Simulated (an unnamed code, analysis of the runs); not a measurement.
# Scatterers in a linear Fe chain, part 6 of 7

Aim: how strongly do single defects scatter electrons in this chain?

unnamed code; DFT RPBE, plane waves, PAW; relaxation of a chain's period (the session's first sound run).

So far, conductance of the junction (G₀): step 5 (transmission between the leads, 15 atoms, defect OH placed …) 0.0482.

## Step 7: Transmission, 14 atoms, defect C set into the chain

This step: DFT RPBE, plane waves, PAW; transmission of a junction in a chain (unnamed code).

The transmission is computed for this geometry in the same way.

The input, input.yaml:

```yaml
crystal:
  lattice:
    - [7.5, 0.0, 0.0]
    - [0.0, 7.5, 0.0]
    - [0.0, 0.0, 31.7363053134]
  atoms:
    - { symbol: Fe, position: [0.5, 0.5, 0.0], spin: 3.05 }
    - { symbol: Fe, position: [0.5, 0.5, 0.073295104], spin: 3.05 }
    - { symbol: Fe, position: [0.5, 0.5, 0.146590208], spin: 3.05 }
    - { symbol: Fe, position: [0.5, 0.5, 0.219885312], spin: 3.05 }
    - { symbol: Fe, position: [0.5, 0.5, 0.2901619579], spin: 2.98 }
    - { symbol: Fe, position: [0.5, 0.5, 0.3714219944], spin: 2.9 }
    - { symbol: Fe, position: [0.5, 0.5, 0.4398419721], spin: 2.07 }
    - { symbol: Fe, position: [0.5, 0.5, 0.5497674823], spin: 1.96 }
    - { symbol: Fe, position: [0.5, 0.5, 0.6331270783], spin: 2.91 }
    - { symbol: Fe, position: [0.5, 0.5, 0.7011776393], spin: 2.91 }
    - { symbol: Fe, position: [0.5, 0.5, 0.780114688], spin: 3.05 }
    - { symbol: Fe, position: [0.5, 0.5, 0.853409792], spin: 3.05 }
    - { symbol: Fe, position: [0.5, 0.5, 0.926704896], spin: 3.05 }
    - { symbol: C, position: [0.5, 0.5, 0.496426569], spin: -0.33 }
magnetization:
  spin_polarized: true
kpoints:
  mp_grid: { grid: [1, 1, 4] }
scf:
  occupations: { method: fermi_dirac, width: 0.05 }
hamiltonian:
  xc: rpbe
output:
  transmission:
    e_range: [-2, 2]
    de: 0.035
    kmesh: [1, 1]
    reduced_basis: true
    leads: [[12, 0]]
  dos: { projected: true, e_range: [-4, 3] }
  write_potential: true
  write_density: true
  volumetric_format: npy
```

Started as:

```
$ dft run input.yaml --threads 4 --pin off --max-ram 8192MiB --backend cpu --events-out ev --progress --plain --runs-dir out
```

Numbers of over 12 decimals in the logs are rounded to 6 here.

What it wrote:

```text
[...]
Crystal: 14 atoms, lattice volume = 1785.167 Å³
Basis set: ecut = 420 eV, 34875 PW (Γ)
Bands: 150, of which v1, the nominal top of the filled ones, is band 106 counted from 1 (105 counted from 0)
Symmetry: 8 space group operations
[...]
k-points: 3 of 4 (time reversal used)
[...]
Starting moments: Σ|m| = 37.41 μB on 14 of 14 sites
[...]
SCF iter   1: F=—  HF=-58507.857284 eV  |F-HF|=—  |Δ(HF+E_count)|=         —  Δρ=3.12e-2 (↑3.12e-2 ↓2.22e-2)  dr2=2.10e1  dr2_m=8.15e0  M=42.745 μB ∫|m|=43.976 μB  β_m=0.30  ethr=3.10e-3  ⟨swp⟩=7.7  Hψ=3898  notcnv=0  defer=3
[...]
SCF iter  20: F=-58521.344115 eV  HF=-58521.344116 eV  |F-HF|=7.53e-8  |Δ(HF+E_count)|=   1.08e-8  Δρ=1.40e-6 (↑2.10e-7 ↓1.40e-6)  dr2=8.14e-8  dr2_m=7.83e-9  M=41.572 μB ∫|m|=43.380 μB  ethr=2.05e-12  ⟨swp⟩=11.5  Hψ=4412  notcnv=0
SCF 1 converged in 20 iterations: F = -58521.344115 eV  dr2 = 8.14e-8
[...]
transmission: 80 of 480 steps passed
transmission: 120 of 480 steps passed
[...]
transmission: 480 of 480 steps passed
Symmetry: 2 space group operations
[...]
SCF iter  14: F=-58521.353875 eV  HF=-58521.353875 eV  |F-HF|=2.23e-9  |Δ(HF+E_count)|=  2.91e-11  Δρ=1.89e-7 (↑2.97e-8 ↓1.89e-7)  dr2=2.33e-9  dr2_m=1.51e-10  M=41.585 μB ∫|m|=43.425 μB  ethr=1.10e-12  ⟨swp⟩=1.0  Hψ=2297  notcnv=0
SCF 2 converged in 14 iterations: F = -58521.353875 eV  dr2 = 2.33e-9
[...]
SCF iter   2: F=-58521.353875 eV  HF=-58521.353875 eV  |F-HF|=2.47e-9  |Δ(HF+E_count)|=  1.46e-11  Δρ=1.79e-7 (↑3.15e-8 ↓1.79e-7)  dr2=2.51e-9  dr2_m=1.03e-10  M=41.585 μB ∫|m|=43.425 μB  ethr=1.06e-12  ⟨swp⟩=7.3  Hψ=2154  notcnv=0
SCF 3 converged in 2 iterations: F = -58521.353875 eV  dr2 = 2.51e-9
transmission: 80 of 480 steps passed
transmission: 120 of 480 steps passed
[...]
transmission: 480 of 480 steps passed
Symmetry: 1 space group operations
[...]
SCF iter   4: F=—  HF=-58521.358310 eV  |F-HF|=—  |Δ(HF+E_count)|=   6.98e-1  Δρ=2.62e-3 (↑3.14e-4 ↓2.62e-3)  dr2=4.25e-1  dr2_m=2.45e-2  M=41.585 μB ∫|m|=43.443 μB  ethr=4.72e-7  ⟨swp⟩=1.0  Hψ=2996  notcnv=0
this SCF's setup event announced max_iter 4: a cap that the engine derives, which gives way to 164 iterations because this look along open shells stands lower than the state that it set out from. From here on the SCF can send more iterations than it announced.
SCF iter   5: F=—  HF=-58521.356183 eV  |F-HF|=—  |Δ(HF+E_count)|=   2.13e-3  Δρ=5.25e-4 (↑5.89e-5 ↓5.25e-4)  dr2=2.19e-2  dr2_m=1.07e-3  M=41.591 μB ∫|m|=43.433 μB  ethr=4.72e-7  ⟨swp⟩=1.2  Hψ=2607  notcnv=0
[...]
SCF iter  15: F=-58521.356361 eV  HF=-58521.356361 eV  |F-HF|=1.10e-8  |Δ(HF+E_count)|=  7.28e-12  Δρ=5.38e-7 (↑8.32e-8 ↓5.38e-7)  dr2=1.18e-8  dr2_m=9.28e-10  M=41.589 μB ∫|m|=43.434 μB  ethr=5.54e-12  ⟨swp⟩=1.0  Hψ=2392  notcnv=0
SCF 4 converged in 15 iterations: F = -58521.356361 eV  dr2 = 1.18e-8
[...]
SCF iter   2: F=-58521.356361 eV  HF=-58521.356361 eV  |F-HF|=9.52e-9  |Δ(HF+E_count)|=  1.09e-10  Δρ=4.59e-7 (↑1.09e-7 ↓4.59e-7)  dr2=9.79e-9  dr2_m=5.30e-10  M=41.589 μB ∫|m|=43.434 μB  ethr=5.57e-12  ⟨swp⟩=8.7  Hψ=2398  notcnv=0
SCF 5 converged in 2 iterations: F = -58521.356361 eV  dr2 = 9.79e-9
transmission: 80 of 480 steps passed
transmission: 120 of 480 steps passed
[...]
transmission: 480 of 480 steps passed
[...]
SCF iter   4: F=—  HF=-58521.356196 eV  |F-HF|=—  |Δ(HF+E_count)|=   1.32e-3  Δρ=1.43e-4 (↑1.85e-5 ↓1.43e-4)  dr2=1.41e-3  dr2_m=7.44e-5  M=41.590 μB ∫|m|=43.435 μB  ethr=4.72e-7  ⟨swp⟩=1.0  Hψ=2458  notcnv=0
an SCF along what the orbitals of the run's state read of its open shells (or to have them read: on a GPU, or by another smearing), with 7 of the crystal's symmetry operations given up, reached no lower state that the run goes on to. This is no proof of a minimum
[...]
SCF converged after 2 iterations
Stability not told: the SCF's own minimisation came to no verdict on its close; the lowest value that the minimisation read is 7.5e-2 (residual 1.5e-1): no lower mode is shown, and none is ruled out
Magnetization: 41.5895 μB (126.7947 up, 85.2053 down)
Absolute magnetization: 43.4353 μB (∫|ρ↑−ρ↓|, with the PAW one-centre terms)
[...]
Per-site moments (μB) at R_I (Å): [(3.022651, 0.959523), (3.045408, 0.959523), (3.010387, 0.959523), (2.968284, 0.920007), (2.987139, 0.920007), (2.911944, 0.895701), (2.088583, 0.740762), (1.978057, 0.698298), (2.914898, 0.890865), (2.923943, 0.890865), (3.040429, 0.959523), (3.043444, 0.959523), (3.031150, 0.959523), (-0.325723, 0.698298)]
Free energy (F): -58521.356361 eV
[...]
Internal energy: -58521.133551 eV  (E = F + TS)
E sigma→0 (E₀):  -58521.244956 eV
Entropy (-TS):   -0.222810 eV (-15.915 meV/atom)
Fermi energy:    -1.876148 eV
[...]
--- Band table (eV; the first three rows and the last of 6) ---
  k-point 0 ↑: bands = [... 102 lower, -4.2040, -4.1915, -4.0726, -3.9839, -3.8906, -3.8743, -3.8517, -3.7586, ... 40 higher]
  k-point 1 ↑: bands = [... 102 lower, -4.1829, -4.1694, -4.0762, -3.9840, -3.9222, -3.9092, -3.8715, -3.7771, ... 40 higher]
  k-point 2 ↑: bands = [... 102 lower, -4.1598, -4.1437, -4.0795, -3.9841, -3.9589, -3.9451, -3.8691, -3.7950, ... 40 higher]
  k-point 2 ↓: bands = [... 102 lower, -1.3299, -1.2867, -1.2762, -1.2517, -1.2056, -1.2000, -1.1416, -1.0687, ... 40 higher]
--- Transmission ---
  basis      : 497 plane waves across, 40 finite elements along
  points     : 1, standing for a mesh of 1 x 1
[...]
filled         : 12.6 meV over the level at which it is neutral
    channels       : 1.000000e0 up, 5.000000e0 down
[...]
junction   : crystal 0 to crystal 0, 0.47 to 29.88 Å
    transmission   : 9.497240e-1 up, 1.325082e-1 down
[...]
conductance    : 7.3735e13 S/m² at 300 K (7.5807e13 on every other energy)
[...]
resistance     : 8.0935e-4 Ω µm² beyond half of each lead's own
```

Elapsed: 9.6 min, on 4 threads of AMD EPYC 9R45, shared host; peak memory 5.4 GiB.

Numbers from this step:

```
energy at zero smearing                                       : -58521.2450 eV
total moment                                                  : 41.59 μB
absolute moment                                               : 43.44 μB
transmission at the energy nearest the Fermi level, spin up   : 0.9497
transmission at the energy nearest the Fermi level, spin down : 0.1325
step of the lead's Hamiltonian                                : 23.1 meV
conductance of the junction                                   : 0.5353 G₀
```

Transmission against energy, zero at the Fermi level:

```csv
energy (eV),spin up,spin down
-2.0000,0.540,0.197
-1.7550,1.83,0.220
-1.6500,2.10,0.227
-1.5100,1.02,0.229
-1.3700,0.817,0.220
-1.2650,0.192,0.208
-0.9850,0.450,0.917
-0.7400,0.725,1.07
-0.4950,0.913,0.158
-0.2500,0.993,0.518
-0.2150,0.994,0.372
-0.0050,0.950,0.133
0.2400,0.847,0.206
0.3800,0.793,2.29
0.4850,0.761,1.38
0.7650,0.705,1.56
1.0100,0.679,2.16
1.2550,0.654,2.64
1.4650,0.688,2.82
1.5000,0.715,2.79
1.7450,0.934,0.929
```

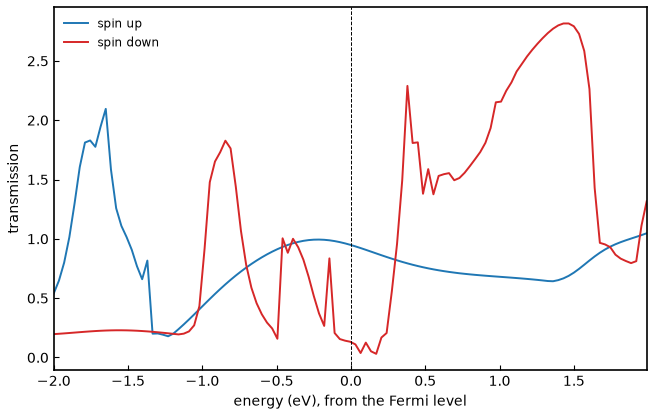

Transmission, plotted against energy.

Table of open channels of the lead by energy, zero at the Fermi level:

```csv
energy (eV),spin up,spin down
-2.000,4,1
-1.790,4,1
-1.615,4,1
-1.405,4,1
-1.195,1,1
-0.985,1,3
-0.810,1,3
-0.600,1,3
-0.390,1,4
-0.215,1,4
-0.005,1,5
0.205,1,1
0.415,1,4
0.590,1,6
0.800,1,5
1.010,1,5
1.185,1,4
1.395,3,4
1.605,3,4
1.815,3,1
```

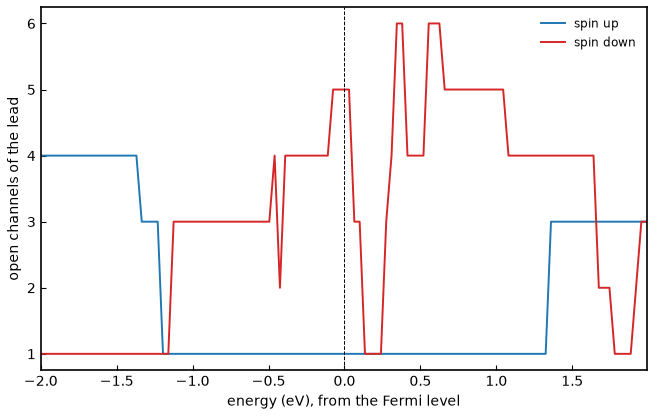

Open channels of the lead against energy.

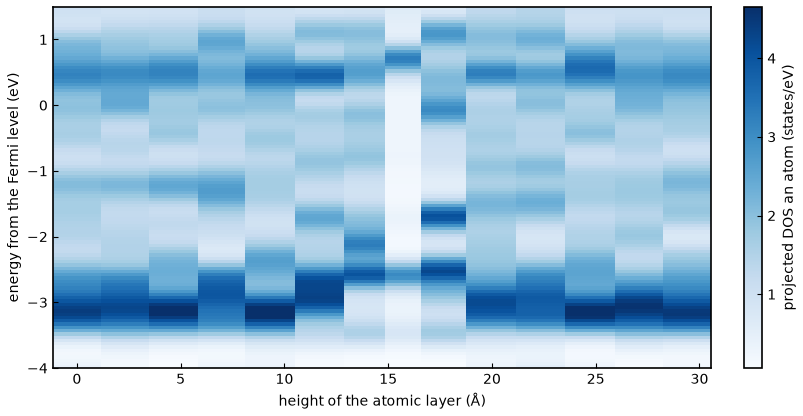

Projected DOS an atom over height of the atomic layer and energy from the Fermi level. Layers: Fe Fe Fe Fe Fe Fe Fe C Fe Fe Fe Fe Fe Fe (hydrogen named only where alone); broadened by a Gaussian of 0.15 eV, since few k-points sample the long cell.

The conductance is 0.535 G₀, with 1 spin-up and 5 spin-down channels open in the lead. The lead's Hamiltonian steps by 23.1 meV, which the program lets pass, though it counts in the error estimate. The largest term of the program's error estimate is 13 %.

## Step 8: Conductance and thermopower from T(E), 14 atoms

This step: Landauer integrals over the computed T(E), interpolated linearly between its energies (analysis of the runs above).

Conductance and thermopower are moments of T(E) over the thermal window; sliding the window along E stands for a gate that leaves T(E) rigid.

Numbers from this step:

| Property | Result |
| --- | --- |
| conductance at 300 K, interpolated from T(E) | 0.5363 G₀ |
| thermopower at 300 K | 8.030 μV/K |
| Lorenz number over L0 | 1.026 |
| spin polarisation of the transmission | 75.99 % |

T(E) held rigid; rough near sharp steps of T(E). The conductance at 300 K by shift of the leads' level:

```csv
shift of the leads' level (eV),conductance at 300 K (G₀)
-1.50,0.608
-1.25,0.207
-1.00,0.612
-0.75,0.950
-0.50,0.678
-0.25,0.768
0.00,0.536
0.25,0.641
0.50,1.15
0.75,1.13
1.00,1.41
1.25,1.64
1.50,1.73
```

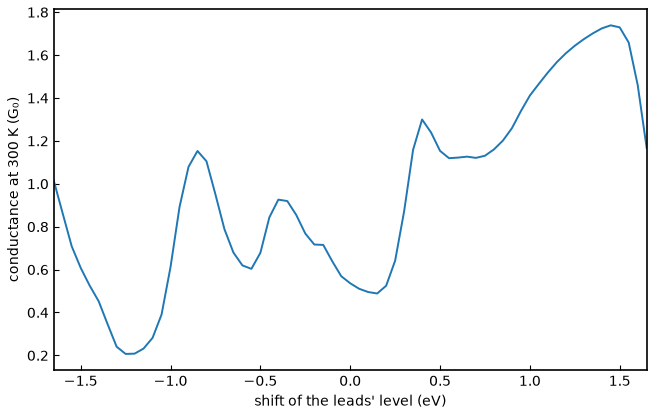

Conductance at 300 K, plotted against shift of the leads' level.

T(E) held rigid; rough near sharp steps of T(E). Thermopower at 300 K against shift of the leads' level:

```csv
shift of the leads' level (eV),thermopower at 300 K (μV/K)
-1.6,27.0
-1.4,27.2
-1.2,-8.89
-1.0,-61.2
-0.8,13.6
-0.6,8.82
-0.4,-5.64
-0.2,4.86
0.0,8.03
0.2,-21.1
0.4,-3.47
0.6,-0.724
0.8,-4.49
1.0,-6.40
1.2,-3.48
1.4,-1.58
1.6,25.1
```

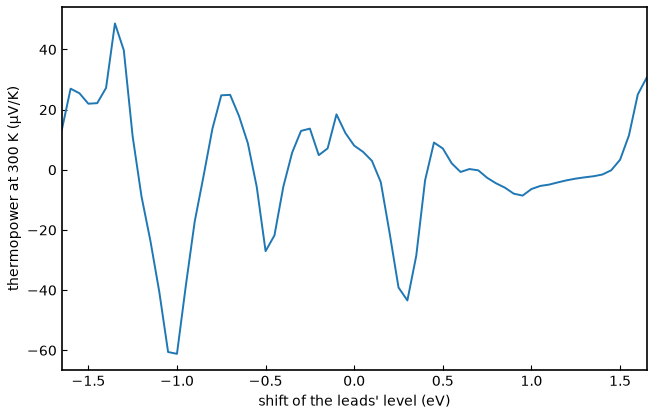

Thermopower at 300 K against shift of the leads' level.

The two levels move by half the bias each and T(E) is held rigid. Current from the zero-bias T(E) against bias:

```csv
bias (V),current from the zero-bias T(E) (μA)
0.000,0
0.100,4.16
0.200,8.43
0.300,13.0
0.400,17.7
0.500,22.8
0.600,28.8
0.700,36.2
0.800,44.6
0.900,53.1
1.000,60.6
1.100,67.5
1.200,74.1
1.300,81.0
1.400,88.2
1.500,95.9
1.600,104
1.700,113
1.800,122
1.900,131
2.000,140
```

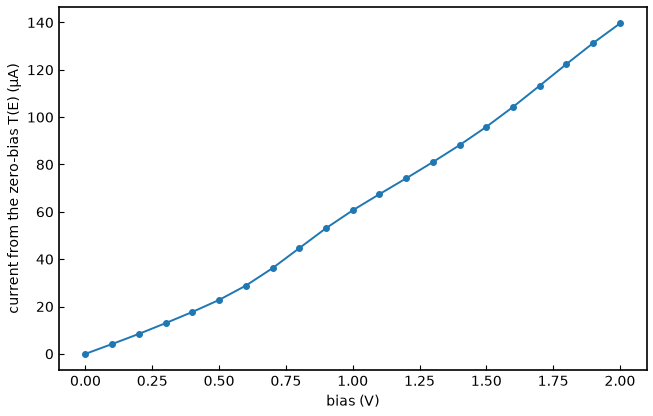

Current from the zero-bias T(E), plotted against bias.

By hand, Mott's formula: S = −(π²k²T/3e) d ln T/dE, and π²k²T/3e = 7.33 μV/K × eV at 300 K. The computed T is 1.13 at -0.075 eV and 0.960 at +0.065 eV (both spins added), so d ln T/dE ≈ -1.15 per eV and S ≈ 8.44 μV/K, against 8.03 from the integrals.

The thermopower is 8.03 μV/K. The Lorenz ratio is 1.03, where the Wiedemann-Franz law gives 1. Moving the level by up to 0.1 eV either way gives 3.0 to 18 μV/K.

[end of part 6 of 7]

[Logs are printed without paths, hosts, clocks, repeated set-up lines and the standing remarks that a program may print on its own settings, such as how far it seeks lower states.]

[Hosts, paths, dates, database ids (printed as entryN), source tags and the programs' standing remarks are cut or masked in the printed files.]
